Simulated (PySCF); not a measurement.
# C$_{3}$H$_{9}$NSi (SMILES C=CCN[SiH3]): what the fields show

```yaml
atoms:
  - { symbol: C, position_ang: [-2.6551, 0.1010, 0.2064] }
  - { symbol: C, position_ang: [-1.5167, 0.4273, -0.3753] }
  - { symbol: C, position_ang: [-0.2969, -0.4422, -0.4076] }
  - { symbol: N, position_ang: [0.8574, 0.2871, 0.0701] }
  - { symbol: Si, position_ang: [2.4633, -0.0109, -0.4541] }
  - { symbol: H, position_ang: [-2.7893, -0.8528, 0.6911] }
  - { symbol: H, position_ang: [-3.5052, 0.7618, 0.2117] }
  - { symbol: H, position_ang: [-1.3923, 1.3892, -0.8539] }
  - { symbol: H, position_ang: [-0.0896, -0.7396, -1.4404] }
  - { symbol: H, position_ang: [-0.4739, -1.3573, 0.1766] }
  - { symbol: H, position_ang: [0.7095, 0.6394, 1.0037] }
  - { symbol: H, position_ang: [3.0052, -1.3355, -0.1054] }
  - { symbol: H, position_ang: [3.2486, 1.0357, 0.1938] }
  - { symbol: H, position_ang: [2.4344, 0.0964, -1.9139] }
```

Geometry: GFN2-xTB.

These are results of PBE0/def2-SVPD, SCF density, gas phase (PySCF 2.14.0), not measurements.

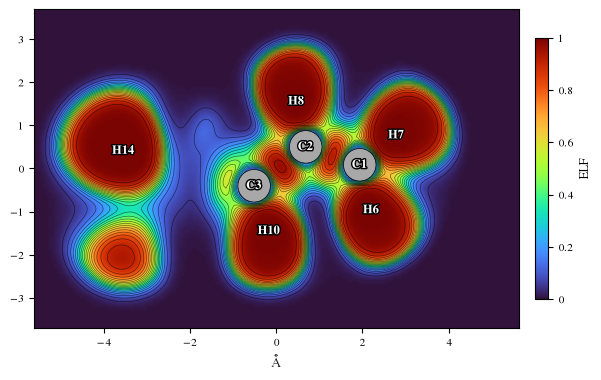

Figure 1. Electron localisation function on the plane of atoms C1, C2 and H8. Grey discs cover the atomic cores.

Question: Interpret the plot.

Answer:
- The section cuts through C and H sites.
- C–C (1.32 Å): the ELF peaks at about 0.90 between the atoms: a short, multiple covalent bond.
- C–C (1.50 Å): the ELF peaks at about 0.95 between the atoms: a covalent bond.
- C–H (1.08 Å): the ELF climbs to about 1 towards the hydrogen, as it does in any bond to H: a covalent bond by its length.

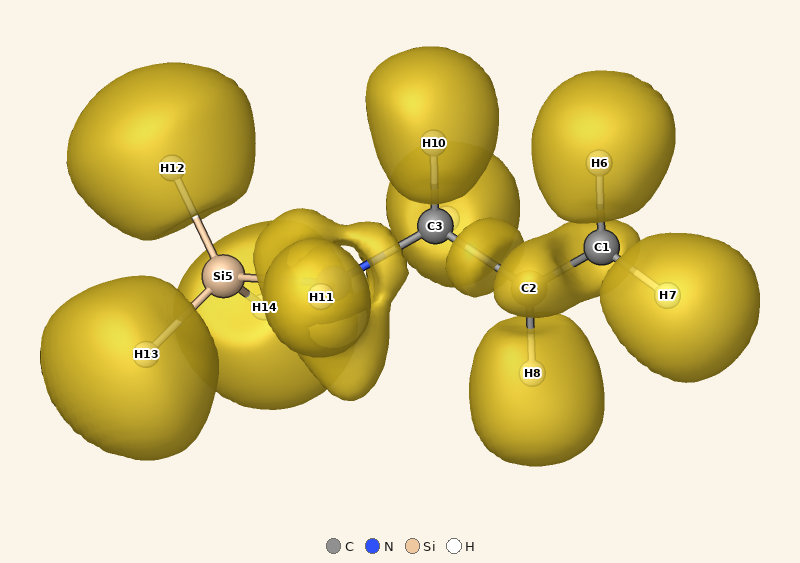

Figure 2. Isosurface of the electron localisation function at 0.75 (yellow), seen at a tilt. Only the valence region is drawn (cores and ρ < 0.01 e/Å³ removed).

Question: Where are the electrons localised?

Answer: The ELF exceeds this value in two regions between bonded C–C atoms (shared pairs), eight regions around hydrogen nuclei and one joined region spread over several atoms (H, N), in which their bonds and any lone pairs are merged.


 C–N (1.45 Å): the ELF peaks at about 0.95 between the atoms; localised, covalent bonding.

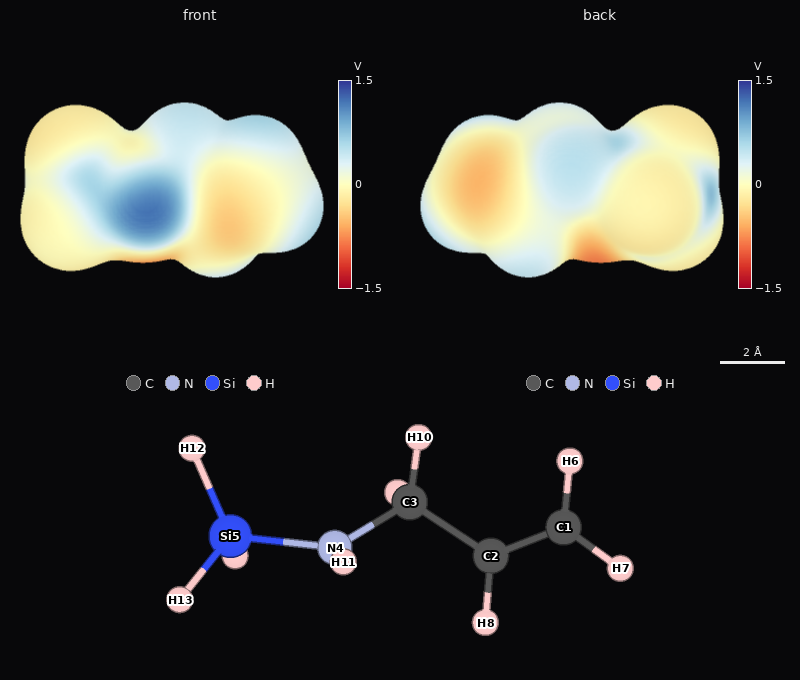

Figure 3. The molecular electrostatic potential painted on the density surface at 0.001 e/bohr³, seen from the front and from behind; red is negative and blue positive. The bare structure is drawn below in the same view.

Question: Where is the surface potential most negative and most positive?

Answer: The most negative region (about −0.8 V, or −18 kcal/mol for a unit charge) lies over N4, the most positive (about +1.2 V, or +28 kcal/mol for a unit charge) over H11.

The TDDFT PBE0/def2-SVPD run behind this (14 atoms in its input) took 33 s (wall time) on one thread of Intel Xeon at 2.7 GHz, with a peak memory of 0.86 GiB. The host was shared with other jobs.
